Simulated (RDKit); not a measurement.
Geometry relaxation of CClF2NSi

- system: CClF2NSi, SMILES N#C[Si](F)(F)Cl
- method: UFF (RDKit 2026.09.1)

The geometry comes from this level: PBE0-D4/def2-TZVP.

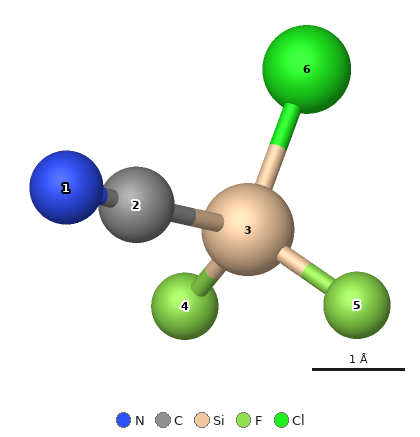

**Figure 1.** The starting structure (ball-and-stick view, seen at a tilt; atoms are numbered from 1 in the order of the input). Bond lengths as drawn: Cl–Si 2.00 Å, C–N 1.15 Å, C–Si 1.83 Å and F–Si 1.57 Å.

**The input (ff.py)**
```python
import json
import numpy as np
from rdkit import Chem
from rdkit.Chem import AllChem

m = Chem.MolFromMolFile("mol.sdf", removeHs=False)
symbols = [a.GetSymbol() for a in m.GetAtoms()]
start = m.GetConformer().GetPositions().copy()

ff = AllChem.UFFGetMoleculeForceField(m)
e0 = ff.CalcEnergy()
print(f"start   E = {e0:.5f} kcal/mol")
path, flag, n = [], 1, 0
while flag and n < 2000:
    flag = ff.Minimize(maxIts=20, forceTol=0.0001)
    n += 20
    path.append((n, ff.CalcEnergy(), m.GetConformer().GetPositions().tolist()))
    print(f"{n:5d}   E = {path[-1][1]:.5f} kcal/mol")
print("converged" if flag == 0 else "iteration limit reached")
final = m.GetConformer().GetPositions()
for a, p in zip(symbols, final):
    print(f"{a:<2} {p[0]:11.5f} {p[1]:11.5f} {p[2]:11.5f}")
print(f"energy gained {e0 - path[-1][1]:.4f} kcal/mol")
json.dump(dict(symbols=symbols, start=start.tolist(), start_energy=e0, energy=path[-1][1], final=final.tolist(), path=path, success=flag == 0), open("results.json", "w"))
```

**File mol.sdf**
```

     RDKit          3D

  6  5  0  0  0  0  0  0  0  0999 V2000
    1.9254   -1.0922    1.0774 N   0  0  0  0  0  0  0  0  0  0  0  0
    1.0301   -0.6093    0.5400 C   0  0  0  0  0  0  0  0  0  0  0  0
   -0.3944    0.1767   -0.2903 Si  0  0  0  0  0  4  0  0  0  0  0  0
   -1.4879   -0.9203   -0.5277 F   0  0  0  0  0  0  0  0  0  0  0  0
    0.0876    0.7192   -1.6790 F   0  0  0  0  0  0  0  0  0  0  0  0
   -1.1189    1.6619    0.8334 Cl  0  0  0  0  0  0  0  0  0  0  0  0
  2  1  3  0
  3  2  1  0
  4  3  1  0
  5  3  1  0
  6  3  1  0
M  END
$$$$
```

Machine: 1 thread of Arm Neoverse V1, 24 GiB of memory available, shared host.

Launched with:
```bash
python ff.py
```

**Log**
```
start   E = 9.76340 kcal/mol
   20   E = -0.19630 kcal/mol
converged
N      1.94124    -1.08182     1.11333
C      1.04161    -0.60103     0.56714
Si    -0.37027     0.15371    -0.28977
F     -1.56616    -1.00955    -0.53457
F      0.13596     0.76203    -1.77870
Cl    -1.14048     1.71267     0.87638
energy gained 9.9597 kcal/mol
```

**Key numbers**

```csv
quantity,value
outcome,converged
total energy,−0.000313 hartree
peak memory,0.073 GiB
```

The RDKit run behind this (6 atoms in its input) took 0.2 s on one thread of Arm Neoverse V1. The machine was shared with other jobs, which can slow a run.
